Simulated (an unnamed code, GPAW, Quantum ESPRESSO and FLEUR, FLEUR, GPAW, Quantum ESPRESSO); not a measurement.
## NiO in 4 programs: moments and magnetic orders

Aim: run the same typed orders of NiO in the unnamed code, GPAW, Quantum ESPRESSO and FLEUR, with one cell, functional, mesh and smearing, and see how far moments and energies hang on the program.

Main program and level: unnamed code, GPAW, Quantum ESPRESSO and FLEUR; PBE with U = 6 eV on Ni, collinear spins, no spin–orbit coupling, Fermi–Dirac smearing of 0.1 eV.

**1. Starting point**

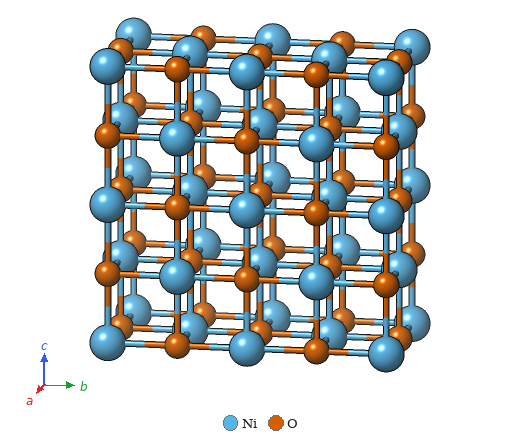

The cell as given, slightly off an axis (nickel blue, oxygen orange). 1×2×2 cells are drawn. This picture shows the conventional cell, with its axes. Some periodic images of atoms are drawn too.

Structure file:

```cif
data_structure
_symmetry_space_group_name_H-M 'Fm-3m'
_symmetry_Int_Tables_number 225
_cell_length_a 4.1718
_cell_length_b 4.1718
_cell_length_c 4.1718
_cell_angle_alpha 90.000
_cell_angle_beta 90.000
_cell_angle_gamma 90.000
_cell_volume 72.61
loop_
_atom_site_label
_atom_site_type_symbol
_atom_site_symmetry_multiplicity
_atom_site_Wyckoff_symbol
_atom_site_fract_x
_atom_site_fract_y
_atom_site_fract_z
_atom_site_occupancy
Ni1 Ni 4 a 0.00000 0.00000 0.00000 1
O1 O 4 b 0.50000 0.00000 0.00000 1
```

**2. Parallel start in the unnamed code**

Plane waves with its own PAW files (the default set), which freeze the core. Its search for a lower state at the end was switched off for all its runs here.

The input, input.yaml:

```yaml
crystal:
  lattice:
    - [0.0, 2.0859016414, 2.0859016414]
    - [2.0859016414, 0.0, 2.0859016414]
    - [2.0859016414, 2.0859016414, 0.0]
  atoms:
    - { symbol: Ni, position: [0.0, 0.0, 0.0], spin: 2.0 }
    - { symbol: O, position: [0.5, 0.5, 0.5] }
magnetization:
  spin_polarized: true
kpoints:
  mp_grid: { grid: [12, 12, 12] }
hamiltonian:
  xc: pbe
  hubbard: { sites: [{ species: Ni, l: d, u_eff: 6.0 }] }
scf:
  occupations: { method: fermi_dirac, width: 0.1 }
  lower_state_search: "off"
checkpoint:
  write: ground.run
  compress: false
  write_wavefunctions: false
  write_every: 100000
```

Started as:

```sh
> dft run input.yaml --threads 2 --pin off --max-ram 5120MiB --backend cpu --events-out ev --progress --plain --runs-dir out
```

Numbers of over 12 decimals in the logs are rounded to 6 here.

The program printed:

```text
Ni: projections on atomic orbitals take those of the free atom [Ne] 3s2 3p6 3d8 4s2, of charge +0.00 (hamiltonian.pseudopotentials.projection_atoms); the dataset's partial waves leave at most 1.6e-6 of an orbital's norm unspanned inside its sphere
O: projections on atomic orbitals take those of the free atom [He] 2s2 2p4, of charge +0.00 (hamiltonian.pseudopotentials.projection_atoms); the dataset's partial waves leave at most 1.9e-8 of an orbital's norm unspanned inside its sphere
Engine: dft, x86_64-unknown-linux-gnu
Pseudopotentials: kind: paw
Pseudopotential: Ni, paw, valence charge 18, recommended cutoff 420 eV (normal), Ni.paw
Pseudopotential: O, paw, valence charge 6, recommended cutoff 420 eV (normal), O.paw
Functional definition: PBE
  parameter kappa = 0.804
  parameter beta = 0.066725
  exchange = pbe_x(kappa = kappa, mu = beta*pi^2/3)
  correlation = pbe_c(beta = beta)
Crystal: 2 atoms, lattice volume = 18.151 Å³
Basis set: ecut = 420 eV, 339 PW (Γ)
Bands: 17, of which v1, the nominal top of the filled ones, is band 12 counted from 1 (11 counted from 0)
Symmetry: 48 space group operations
Space group: Fm-3m (ITA 225), of the structure as read, at distance tolerance 2.6e-5 Å
Magnetic group: BNS 225.116 (UNI 1618), of the structure as read, at distance tolerance 2.6e-5 Å
k-points: 72 of 1728
Non-local potential: Ni, projectors of the file, l = 0: 3, l = 1: 2, l = 2: 3, l = 3: 1
Non-local potential: O, projectors of the file, l = 0: 2, l = 1: 2, l = 2: 1
PAW form: soft (Blöchl's): semilocal exchange-correlation on the pseudo side does not see the compensation charge
[...]
SCF iter  10: F=—  HF=-6404.698481 eV  |F-HF|=—  |Δ(HF+E_count)|=   2.50e-5  Δρ=1.16e-4 (↑2.19e-5 ↓1.16e-4)  dr2=8.24e-7  dr2_m=7.16e-7  M=2.000 μB ∫|m|=2.007 μB  β_m=0.94  ethr=2.34e-8  ⟨swp⟩=2.4  Hψ=3896  notcnv=0  defer=20
SCF iter  11: F=-6404.698484 eV  HF=-6404.698484 eV  |F-HF|=6.85e-9  |Δ(HF+E_count)|=   2.44e-6  Δρ=7.95e-6 (↑7.67e-6 ↓7.95e-6)  dr2=1.05e-8  dr2_m=7.81e-9  M=2.000 μB ∫|m|=2.006 μB  ethr=4.17e-10  ⟨swp⟩=1.9  Hψ=6942  notcnv=0
SCF 1 converged in 11 iterations: F = -6404.698484 eV  dr2 = 1.05e-8
[...]
SCF converged after 11 iterations
Magnetization: 2.0000 μB (13.0000 up, 11.0000 down)
Absolute magnetization: 2.0054 μB (∫|ρ↑−ρ↓|, with the PAW one-centre terms)
Spin contamination: 0.0015 ħ² per cell (⟨S²⟩ above its minimum at these occupations)
Per-site moments (μB) at R_I (Å): [(1.716518, 0.860434), (0.208742, 0.860434)]
Free energy (F): -6404.698484 eV
Harris-Foulkes:  -6404.698484 eV  (|F-HF|=6.85e-9)
Internal energy: -6404.698482 eV  (E = F + TS)
E sigma→0 (E₀):  -6404.698483 eV
Entropy (-TS):   -0.000001 eV (-0.001 meV/atom)
Fermi energy:    14.951334 eV
--- Per-component energies (eV) ---
  E_band       = -355.078762
  E_kinetic    = 450.500545
  E_local      = -3981.019004  (includes V_loc(G=0)·N_el)
  E_nonlocal   = 690.117807
  E_hartree    = 1635.226565
  E_xc         = -156.298673
  E_vxc        = -200.500370  (∫ρ·V_xc dr)
  E_hubbard    = 0.747975  (on-site DFT+U / exact-exchange correction)
  E_vhub       = -23.257275  (the Hubbard potential's part of the band-sum identity)
  E_paw        = -1789.177990  (= ΣΔE_a)
  E_vpaw       = -561.373802  (= ΣTr[D̂ρ^β])
  E_aug_tail   = 0.003203  (compensation charges beyond the density's cutoff)
  E_ewald      = -3254.798910
  E_smearing   = -0.000001  (= −TS)
  E_closure    = 0.000000  (closes the sum)
  Σ components = -6404.698484   (vs F -6404.698484, Δ=0.00e0)
Occupation matrices written to <dir>
```

Elapsed: 1.5 s, on 2 threads of Intel Xeon 6975P-C (Granite Rapids), shared host; peak memory 0.34 GiB; 2.4 s of CPU time.

In the SCF lines HF is the Harris–Foulkes energy and dr2 the Hartree energy of the density residual, in eV; the loop may stop once dr2 is under the threshold and the program's other checks hold. Hψ counts applications of the Hamiltonian.

Site moment by atom:

| atom | site moment (μB) |
| --- | --- |
| Ni1 | 1.72 |
| O2 | 0.21 |

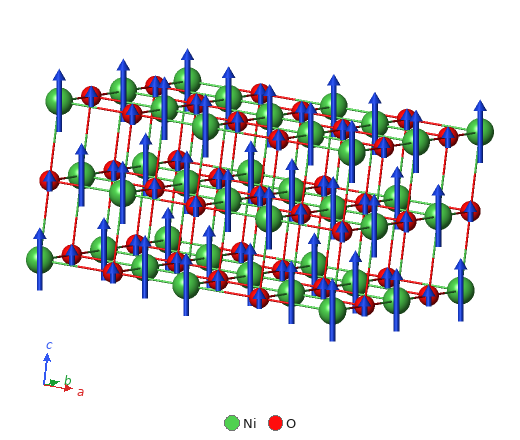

Site moment as arrows, the longest 1.72 μB. Up and down stand for the sign. Arrows give size and sign along the axis of quantisation, drawn up and down the page. Each arrow also spans its atom, so small moments look longer than they are. 2×2×1 conventional cells are drawn. Some periodic images of atoms are drawn too.

The run ends ferromagnetic, with a net moment of 2 μB a cell.

**3. Parallel start in GPAW**

Plane waves with the program's own PAW setups, which fix its choice of frozen core and projectors.

The input, order1.py:

```python
import json
import numpy as np
from ase import Atoms
from ase.parallel import paropen, parprint
from gpaw import GPAW

atoms = Atoms(['Ni', 'O'],
    cell=[[0.0, 2.08590164, 2.08590164],
         [2.08590164, 0.0, 2.08590164],
         [2.08590164, 2.08590164, 0.0]],
    scaled_positions=[[0.0, 0.0, 0.0],
         [0.5, 0.5, 0.5]],
    pbc=True,
    magmoms=[2.0, 0.0])
atoms.calc = GPAW(mode={'name': 'pw', 'ecut': 700},
    xc='PBE',
    kpts={'size': (12, 12, 12), 'gamma': True},
    occupations={'name': 'fermi-dirac', 'width': 0.1},
    convergence={'density': 1e-05, 'energy': 1e-05},
    maxiter=200,
    setups={'Ni': ':d,6.0'},
    txt='order1.txt')
e = atoms.get_potential_energy(force_consistent=True)
res = {'free_energy': e, 'energy_sigma0': atoms.get_potential_energy(), 'fermi_energy': atoms.calc.get_fermi_level()}
res['moments'] = atoms.get_magnetic_moments().tolist()
res['total'] = atoms.get_magnetic_moment()
parprint('site moments (muB):', np.round(res['moments'], 3))
parprint(f"total moment: {res['total']:.3f} muB")
parprint(f'free energy: {e:.6f} eV')
atoms.calc.write('order1.gpw')
with paropen('results.json', 'w') as f:
    json.dump(res, f)
```

Started as:

```sh
> OMP_NUM_THREADS=1 mpirun -n 2 gpaw python order1.py > order1.log
```

The program printed:

```text
site moments (muB): [1.808 0.136]
total moment: 2.000 muB
free energy: -12.682695 eV

--- order1.txt ---
Input parameters:
  mode=PW(ecut=700),
  convergence={'density': 1e-05, 'energy': 1e-05},
  kpts=MonkhorstPack(size=(12, 12, 12), gamma=True),
  maxiter=200,
  occupations=Occupations(name='fermi-dirac', width=0.1),
  setups={'Ni': ':d,6.0'},
  xc=XC(name='PBE')

Diagonalizing LCAO Hamiltonian
Converting LCAO to pw mode

              O

       Ni

Atoms  # Å, Bohr magnetons
|   | symbol |        x |        y |        z |    initial magnetic moments |
|---|--------|----------|----------|----------|-----------------------------|
| 0 |     Ni | 0.000000 | 0.000000 | 0.000000 | ( 0.0000,  0.0000,  2.0000) |
| 1 |      O | 2.085902 | 2.085902 | 2.085902 | ( 0.0000,  0.0000,  0.0000) |

Number of symmetries: 48

BZ-sampling:
  Number of BZ points: 1728
  Number of IBZ points: 72

  Monkhorst-Pack size: [12, 12, 12]
  Monkhorst-Pack shift: [0.041667, 0.041667, 0.041667]

Plane wave coefficients: 778
Cutoff: 700.0 eV

Spin-components: 2 (collinear spins)
Bands:           16
Projectors:      11
Spin-degeneracy: 1
Datatype:        complex128

Parallelization:
  kpt:    2
  domain: 1
  band:   1

Density:
  Valence electrons: 22.0
  Components: 2
  Grid points: [18 18 18]
  Charge: 0.0  # |e|

Potential:
  Grid points: [18 18 18]

[... setups left out ...]
Reference energy: -43408.850748  # eV

convergence criteria:
- Maximum integral of absolute [dens]ity change: 1e-05 electrons / valence electron
- Maximum [total energy] change in last 3 cyles: 1e-05 eV / valence electron
[...]
|iter:  12|  -12.682695c| -8.08c| -5.35c|  +2.0000|

Converged in 12 steps
Energy contributions relative to reference atoms: (reference = -43408.850748)

Energy contributions:
  Kinetic:          37.940668
  Coulomb:         -31.669362
  Zero:              0.196527
  External:          0.000000
  Xc:              -19.150527
  Entropy:          -0.000000
  Spinorbit:         0.000000
  ----------------------------
  Free energy:     -12.682695
  Extrapolated:    -12.682695

dipole moment: (-8.401114, -8.401114, -8.401114)  # |e|*Ang

Total magnetic moment: (0.000000, 0.000000, 2.000000)

Local magnetic moments
|        x |        y |        z |
|----------|----------|----------|
| 0.000000 | 0.000000 | 1.807651 |  # Ni   0
| 0.000000 | 0.000000 | 0.135666 |  # O    1

Fermi level: 8.716
Eigenvalues  # (at kpt = [-0.000, -0.000, -0.000])
| band index |      eig [eV] | occ [0-1] |      eig [eV] | occ [0-1] |
|------------|---------------|-----------|---------------|-----------|
|          0 |       -56.879 |     1.000 |       -54.651 |     1.000 |
|        ... |               |           |               |           |
|          3 |       -11.894 |     1.000 |       -11.603 |     1.000 |
|          4 |         1.329 |     1.000 |         3.417 |     1.000 |
|          5 |         1.329 |     1.000 |         3.417 |     1.000 |
|          6 |         2.364 |     1.000 |         3.417 |     1.000 |
[...]
|         12 |         9.699 |     0.000 |        10.204 |     0.000 |
|         13 |        26.011 |     0.000 |        26.273 |     0.000 |
|         14 |        26.011 |     0.000 |        26.273 |     0.000 |
|         15 |        26.011 |     0.000 |        26.273 |     0.000 |

Gap: 2.358 eV
Transition (v -> c):
  (s=0, k=71, n=11, [0.50, 0.50, 0.50]) -> (s=0, k=0, n=12, [-0.00, -0.00, -0.00])
Direct/indirect transitions are different
Direct gap: 3.605 eV
Transition at: (s=0->1, k=13, n=11, [0.33, 0.17, 0.17])
```

The run ends ferromagnetic, with a net moment of 2 μB a cell, as in the unnamed code.

**4. Quantum ESPRESSO: the parallel start**

Plane waves with published pseudopotentials, named in the input.

The input, pw.in:

```
&CONTROL
  calculation = 'scf'
  prefix = 'pwscf'
  outdir = './tmp'
  pseudo_dir = './pseudo'
  disk_io = 'nowf'
  tprnfor = .true.
  tstress = .true.
/
&SYSTEM
  ibrav = 0
  celldm(1) = 8
  nat = 2
  ntyp = 2
  ecutwfc = 40
  ecutrho = 280
  nbnd = 20
  occupations = 'smearing'
  smearing = 'fd'
  degauss = 0.00734986
  nspin = 2
  starting_magnetization(1) = 0.1111
  starting_magnetization(2) = 0
/
&ELECTRONS
  conv_thr = 4d-09
  electron_maxstep = 150
  mixing_beta = 0.3
/
ATOMIC_SPECIES
Ni     58.6934 ni_pbe_v1.4.uspp.F.UPF
O      15.9990 o_pbe_v1.2.uspp.F.UPF
CELL_PARAMETERS alat
   0.0000000000000    0.4927228531442    0.4927228531442
   0.4927228531442    0.0000000000000    0.4927228531442
   0.4927228531442    0.4927228531442    0.0000000000000
ATOMIC_POSITIONS crystal
Ni      0.0000000000    0.0000000000    0.0000000000
O       0.5000000000    0.5000000000    0.5000000000
K_POINTS automatic
12 12 12 0 0 0
HUBBARD {ortho-atomic}
U Ni-3d 6.0000
```

Started as:

```sh
> OMP_NUM_THREADS=1 mpirun -n 2 pw.x -nk 2 -in pw.in > pw.out
```

The program printed:

```text
Program PWSCF v.7.5 starts
     [... lines left out ...]
     number of atoms/cell      =            2
     [... lines left out ...]
     number of electrons       =        24.00
     number of Kohn-Sham states=           20
     kinetic-energy cutoff     =      40.0000  Ry
     charge density cutoff     =     280.0000  Ry
     scf convergence threshold =      4.0E-09
     [... lines left out ...]
     48 Sym. Ops., with inversion, found
     [... lines left out ...]
     number of k points=    72  Fermi-Dirac smearing, width (Ry)=  0.0073
     [... lines left out ...]
     iteration # 12     ecut=    40.00 Ry     beta= 0.30
     [... lines left out ...]
     Magnetic moment per site  (integrated on atomic sphere of radius R)
     atom   1 (R=0.203)  charge= 15.6076  magn=  1.7295
     atom   2 (R=0.203)  charge=  5.7392  magn=  0.2096
     [... lines left out ...]
     Tr[ns(  1)] (up, down, total) =   4.97593  3.22432  8.20025
     [... lines left out ...]
     the Fermi energy is    14.7813 ev
!    total energy              =    -375.41720605 Ry
     estimated scf accuracy    <          2.9E-09 Ry
     smearing contrib. (-TS)   =      -0.00000011 Ry
     [... lines left out ...]
     total magnetization       =     2.00 Bohr mag/cell
     absolute magnetization    =     2.01 Bohr mag/cell
     convergence has been achieved in  12 iterations
     [... lines left out ...]
     Total force =     0.000000     Total SCF correction =     0.000000
     [... lines left out ...]
          total   stress  (Ry/bohr**3)                   (kbar)     P=      113.39
     [... lines left out ...]
   JOB DONE.
```

The run ends ferromagnetic, with a net moment of 2 μB a cell, as in the unnamed code.

(Continued in part 2 of 2.)

[Logs and program files are shortened in this print: banners, set-up blocks, solver, clock and traceback lines can be left out without a mark of their own.]

[Logs are printed without paths, hosts, clocks, repeated set-up lines and the standing remarks that a program may print on its own settings, such as how far it seeks lower states.]

[Hosts, paths, dates, database ids (printed as entryN), source tags and the programs' standing remarks are cut or masked in the printed files.]

[Where a cell is said to come from a database of computed structures, the database is the Materials Project.]
